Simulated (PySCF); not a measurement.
C$_{7}$H$_{16}$BOP

Input file:

```
{"job": {"kind": "nmr", "xc": "PBE0", "basis": "pcSseg-1"}, "charge": 0, "multiplicity": 1}
B      0.664283     2.276172    -1.103405
P      0.199230     0.922368     0.173333
C     -1.149962    -0.286921    -0.288985
C     -2.448745     0.517459    -0.395653
C     -1.280748    -1.379723     0.764046
C     -0.780614    -0.882927    -1.649205
C      0.441796     1.010306     1.947319
C      1.332162     0.226571     1.359845
O      2.402322    -0.492267     1.599735
C      3.016905    -1.089428     0.468047
H      1.098774     1.648456    -2.061530
H     -0.375285     2.869510    -1.355104
H      1.505696     2.950058    -0.530839
H     -3.271399    -0.144437    -0.713182
H     -2.729693     0.960780     0.572781
H     -2.361974     1.330267    -1.131722
H     -1.530953    -0.967245     1.753060
H     -0.351398    -1.961464     0.871481
H     -2.082637    -2.078105     0.473788
H      0.161233    -1.452850    -1.600782
H     -1.573425    -1.574364    -1.979285
H     -0.664058    -0.103349    -2.415778
H      0.148430     1.468488     2.889411
H      3.924546    -1.585668     0.830560
H      3.282396    -0.328083    -0.281041
H      2.348736    -1.836813     0.010821
```

Command:

```sh
OMP_NUM_THREADS=1 python probes_run.py task.json out
```

Geometry: PBE0-D3(BJ)/def2-SVP.

Computed with PBE0/pcSseg-1, SCF density, gas phase, non-relativistic in PySCF 2.14.0.

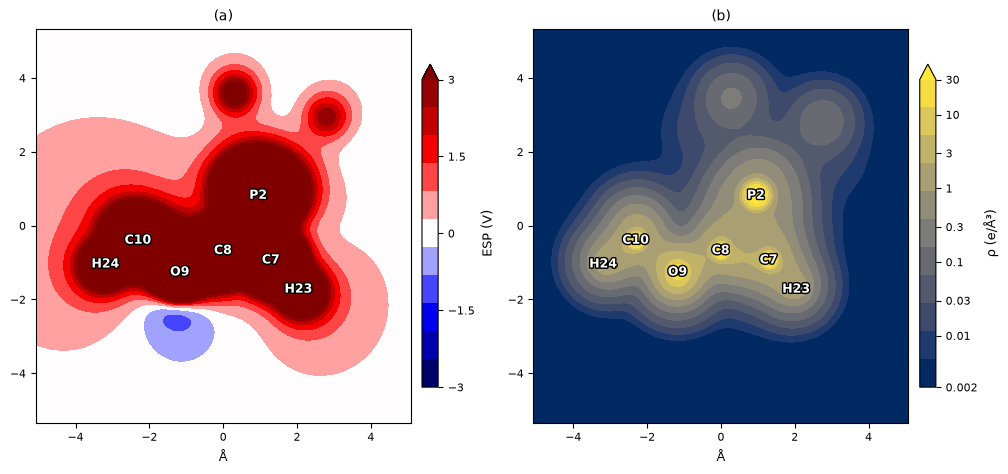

Figure 1. (a) molecular electrostatic potential; (b) total electron density on the plane of atoms C8, C7 and H23.

**What do the fields say about this system?**

The section cuts through P, C, O and H sites.
C–O (1.31 Å): ρ is about 2.5 e/Å³ halfway.
C–C (1.32 Å): ρ is about 2.2 e/Å³ halfway.
C–P (1.78 Å): ρ is about 1.1 e/Å³ halfway.
C–H (1.09 Å): ρ at the midpoint is about 2 e/Å³.
C–O (1.42 Å): the density is about 2 e/Å³ at the midpoint, with its minimum of 1.7 e/Å³ about 0.5 Å from C.
In this plane, outside the dense part of the molecule, the potential is most negative (−1.0 V) near O9.

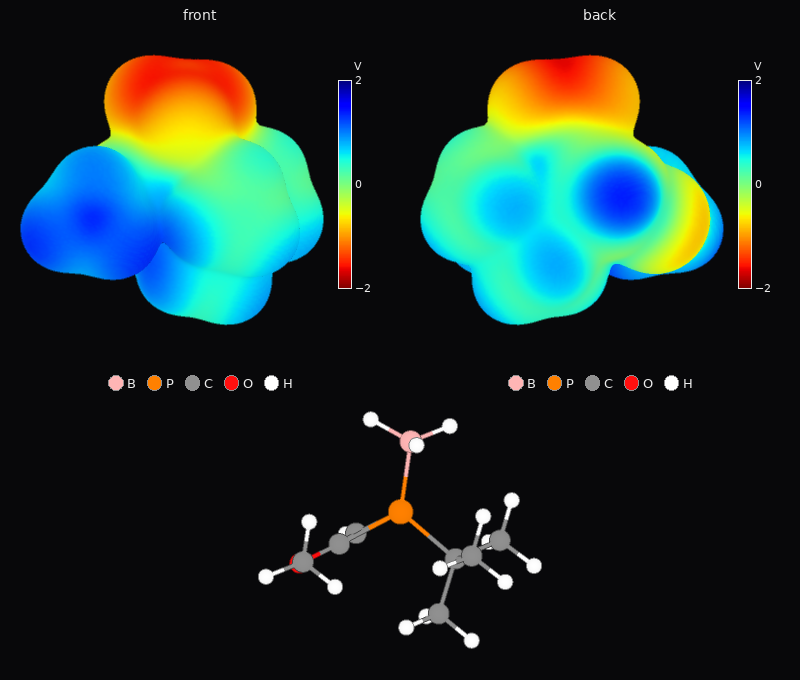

Figure 2. The molecular electrostatic potential painted on the density surface at 0.002 e/bohr³, seen from the front and from behind; the colour scale runs from red (negative) to blue (positive). The bare structure is drawn below in the same view.

**Which sites attract a positive test charge, and which a negative one?**

A positive charge is drawn to the negative regions and a negative charge to the positive ones. The most negative region (about −1.6 V, or −37 kcal/mol for a unit charge) lies over H13, the most positive (about +1.3 V, or +30 kcal/mol for a unit charge) over C10, H23, H24 and H26.

**How polar is the molecule by this calculation?**

Its dipole moment is 4.83 D.

Run time: the PBE0/pcSseg-1 NMR shielding run behind this (26 atoms in its input) took 2.2 min of wall time on one thread of Arm Neoverse N1, with a peak memory of 1.4 GiB. The host was shared with other jobs, which can slow a run.
